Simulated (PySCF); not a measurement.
# wB97M-V/def2-TZVPP (core potential, nlc grid 1) run of PbO (SMILES [O][Pb])

What is the vertical ionisation energy of PbO at wB97M-V/def2-TZVPP (core potential, nlc grid 1)? 

Program for the calculation: PySCF 2.14.0.

**1. The molecule**

PbO: 2 atoms, total charge 0, spin state singlet. As SMILES, `[O][Pb]`. The bond length is the measured one.

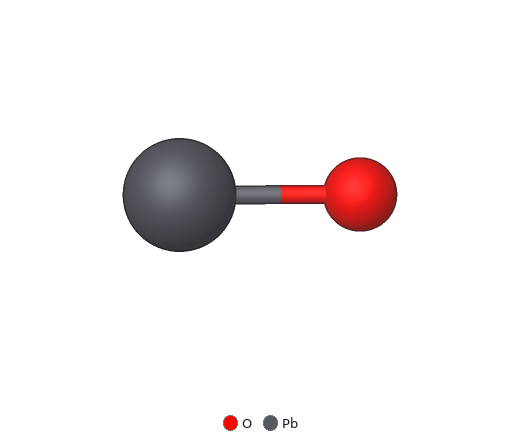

The structure, seen from a chosen angle (oxygen red, lead dark grey).

**2. The energy at wB97M-V/def2-TZVPP (core potential, nlc grid 1)**

File input.py:

```python
from pyscf import gto, dft

system = gto.M(
    atom='''
O      0.000000     0.000000     0.000000
Pb     0.000000     0.000000     3.631700
''',
    spin=0,
    unit='bohr',
    verbose=4,
    basis='def2-tzvpp',
    max_memory=1860,
    ecp={'Pb': 'def2-svp'},
)

mf = dft.RKS(system, xc='wb97m-v')
mf.grids.level = 4
mf.conv_tol = 1e-10
mf.nlcgrids.level = 1
mf.kernel()
if not mf.converged:
    mf = mf.newton().run(mf.mo_coeff, mf.mo_occ)

e_final = mf.e_tot
print('Final energy', e_final)
```

Command:

```bash
OMP_NUM_THREADS=1 python input.py
```

What it wrote:

```text
PySCF version 2.14.0

[INPUT] num. atoms = 2
[INPUT] num. electrons = 30
[INPUT] charge = 0
[INPUT] spin (= nelec alpha-beta = 2S) = 0
[INPUT] symmetry False subgroup None
[INPUT] Mole.unit = bohr
[INPUT] Symbol           X                Y                Z      unit          X                Y                Z       unit  Magmom
[INPUT]  1 O      0.000000000000   0.000000000000   0.000000000000 AA    0.000000000000   0.000000000000   0.000000000000 Bohr   0.0
[INPUT]  2 Pb     0.000000000000   0.000000000000   1.921812876898 AA    0.000000000000   0.000000000000   3.631700000000 Bohr   0.0

nuclear repulsion = 48.4621527108517
number of shells = 27
number of NR pGTOs = 137
number of NR cGTOs = 81
basis = def2-tzvpp
ecp = {'Pb': 'def2-svp'}

[... 67 lines left out ...]
converged SCF energy = -268.013572142147
Final energy -268.01357214214653
```

Run time: 24 s. Hardware: 1 thread of Arm Neoverse V1, shared host; peak memory 0.38 GiB.

**3. The doublet cation, same level**

File start.xyz:

```xyz
2

O      0.000000     0.000000     0.000000
Pb     0.000000     0.000000     1.921813
```

File calc.py:

```python
from pyscf import gto, dft

mol = gto.Mole()
mol.atom = 'start.xyz'
mol.verbose = 4
mol.max_memory = 1860
mol.spin = 1
mol.ecp = {'Pb': 'def2-svp'}
mol.basis = 'def2-tzvpp'
mol.charge = 1
mol.build()

calc0 = dft.UKS(mol, xc='wb97m-v')
calc0.conv_tol = 1e-10
calc0.grids.level = 4
calc0.nlcgrids.level = 1
calc0.kernel()
if not calc0.converged:
    calc0 = calc0.newton().run(calc0.mo_coeff, calc0.mo_occ)

energy = calc0.e_tot
print('Final energy', energy)
```

Command:

```bash
OMP_NUM_THREADS=1 python calc.py
```

What it wrote:

```text
PySCF version 2.14.0

[INPUT] num. atoms = 2
[INPUT] num. electrons = 29
[INPUT] charge = 1
[INPUT] spin (= nelec alpha-beta = 2S) = 1
[INPUT] symmetry False subgroup None
[INPUT] Mole.unit = angstrom
[INPUT] Symbol           X                Y                Z      unit          X                Y                Z       unit  Magmom
[INPUT]  1 O      0.000000000000   0.000000000000   0.000000000000 AA    0.000000000000   0.000000000000   0.000000000000 Bohr   0.0
[INPUT]  2 Pb     0.000000000000   0.000000000000   1.921813000000 AA    0.000000000000   0.000000000000   3.631700232629 Bohr   0.0

nuclear repulsion = 48.4621496066058
number of shells = 27
number of NR pGTOs = 137
number of NR cGTOs = 81
basis = def2-tzvpp
ecp = {'Pb': 'def2-svp'}

[... 43 lines left out ...]
WARN: beta  nocc = 14  HOMO -0.792584288222537 >= LUMO -0.792584288222535
[... 1 line left out ...]
WARN: HOMO -0.792584288222532 >= LUMO -0.792584288222535
[... 50 lines left out ...]
converged SCF energy = -267.681443641783  <S^2> = 0.75620505  2S+1 = 2.0061955
Final energy -267.6814436417826
```

It took 32 s on 1 thread of Arm Neoverse V1, shared host; peak memory 0.4 GiB.

**4. Results**

Level: wB97M-V/def2-TZVPP (core potential, nlc grid 1).

| quantity | value |
| --- | --- |
| singlet PbO: total energy | -268.01357 Eh |
| singlet PbO: dipole moment | 4.97 D |
| singlet PbO: HOMO energy | -9.45 eV |
| singlet PbO: LUMO energy | -0.49 eV |
| singlet PbO: HOMO–LUMO gap | 8.97 eV |
| doublet cation: total energy | -267.68144 Eh |
| doublet cation: HOMO energy (highest over α and β) | -16.96 eV |
| doublet cation: LUMO energy (lowest over α and β) | -8.93 eV |
| doublet cation: ⟨S²⟩ | 0.756 |
| vertical ionisation energy (to the doublet cation) | 9.038 eV |

**Reading.** Removing an electron at fixed nuclei costs 9.04 eV (208 kcal/mol). −ε(HOMO) before ionisation, 9.45 eV, is 0.42 eV above this ionisation energy.
